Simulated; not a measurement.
## Electronic structure of ClH5Si2···NH3 in real space

The calculation's input:

```
crystal:
  periodic: [false, false, false]
  atoms:
    - { symbol: Si, position_ang: [-1.354315, -0.108408, -0.067985] }
    - { symbol: Si, position_ang: [0.377574, -1.24236, 0.837477] }
    - { symbol: H, position_ang: [-1.296681, 0.177156, -1.52943] }
    - { symbol: H, position_ang: [-2.604434, -0.9028, 0.16897] }
    - { symbol: Cl, position_ang: [-1.696017, 1.728035, 0.932463] }
    - { symbol: H, position_ang: [1.748531, 0.780686, -0.363923] }
    - { symbol: "N", position_ang: [1.233966, 1.40903, -0.980353] }
    - { symbol: H, position_ang: [1.34137, -0.372145, 1.57617] }
    - { symbol: H, position_ang: [-0.177812, -2.246355, 1.799429] }
    - { symbol: H, position_ang: [1.118414, -1.975148, -0.238522] }
    - { symbol: H, position_ang: [0.779354, 0.855386, -1.70312] }
    - { symbol: H, position_ang: [0.530049, 1.896926, -0.431175] }
magnetization:
  spin_polarized: true
basis:
  gaussian: { orbitals: cc-pVDZ }
hamiltonian:
  xc: b3lyp
  dispersion: d4
relax:
  f_tol: 0.03
  max_steps: 50
output:
  orbitals: {}
```

Command:

```sh
dft run input.yaml --threads 4 --pin off --max-ram 5120MiB --backend cpu --events-out ev --progress --plain --runs-dir out
```

The fields are those of the run's last geometry, not of the input's.

Theory: UKS B3LYP-D4/cc-pVDZ.

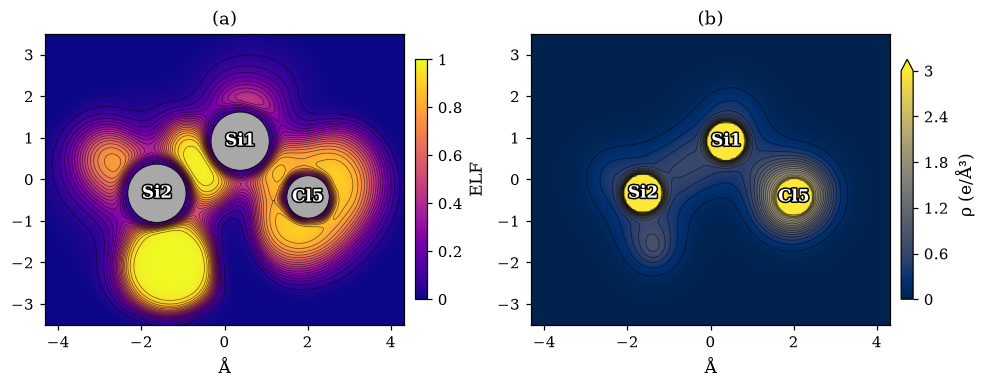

Figure 1. (a) electron localisation function; (b) electron density on the plane of atoms Si2, Si1 and Cl5. Grey discs cover the atomic cores in the ELF map.

Describe what can be read from this map.

- The section cuts through Si and Cl sites.
- Si–Cl (2.11 Å): the density is about 0.78 e/Å³ at the midpoint; the ELF peaks at about 0.85 between the atoms: a polar covalent bond.
- Si–Si (2.36 Å): ρ at the midpoint is about 0.63 e/Å³; the ELF peaks at about 1 between the atoms; a covalent bond.
- The ELF also peaks beside Cl5, away from the bonds: lone-pair regions.

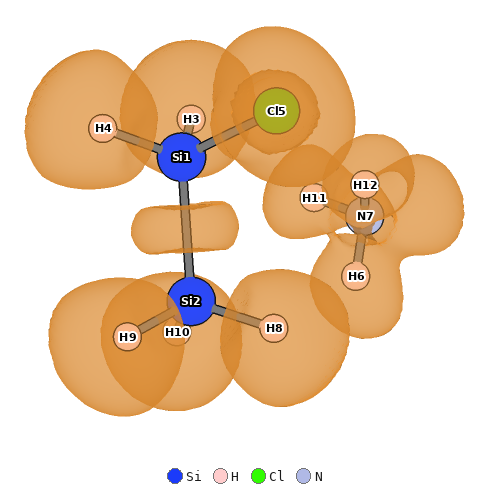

Figure 2. Isosurface of the ELF at 0.75 (orange), seen at a tilt. Only the valence region is drawn (cores and ρ < 0.01 e/Å³ removed).

Identify the bonds, lone pairs and shells in this picture.

At this value the surface marks out one region between bonded Si–Si atoms (shared pairs), five regions around hydrogen nuclei, one region on Cl in which the atom's valence shell and bonds are merged and one joined region spread over several atoms (H, N), in which their bonds and any lone pairs are merged. Along the contacts the grid gives the following. Si2···H6 (3.11 Å): the ELF dips to about 0 between them: a weak contact between the two molecules.

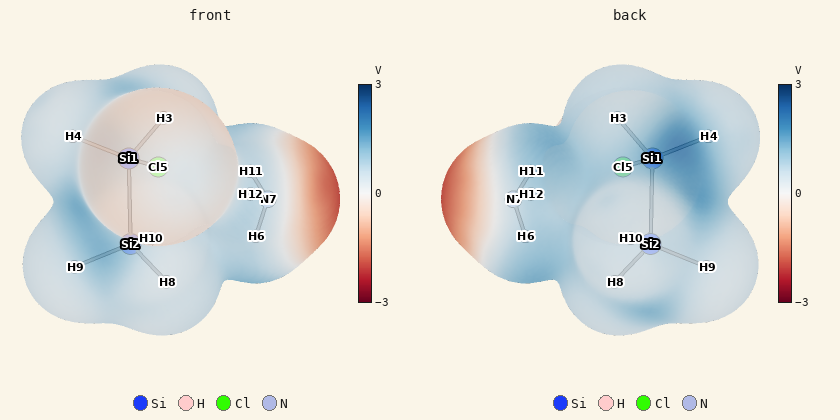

Figure 3. The molecular electrostatic potential painted on the density surface at 0.002 e/bohr³, seen from the front and from behind; the colour scale runs from red (negative) to blue (positive).

Which sites attract a positive test charge, and which a negative one?

A positive charge is drawn to the negative regions and a negative charge to the positive ones. The most negative region (about −1.9 V) lies over N7, the most positive (about +2.0 V) over Si1. N7 is a likely acceptor of a hydrogen bond.

Timing: the B3LYP-D4/cc-pVDZ relaxation behind this (12 atoms in its input) took 31 s on 4 threads of Arm Neoverse N1, with a peak memory of 0.37 GiB. The host was shared, and the program was a development build.
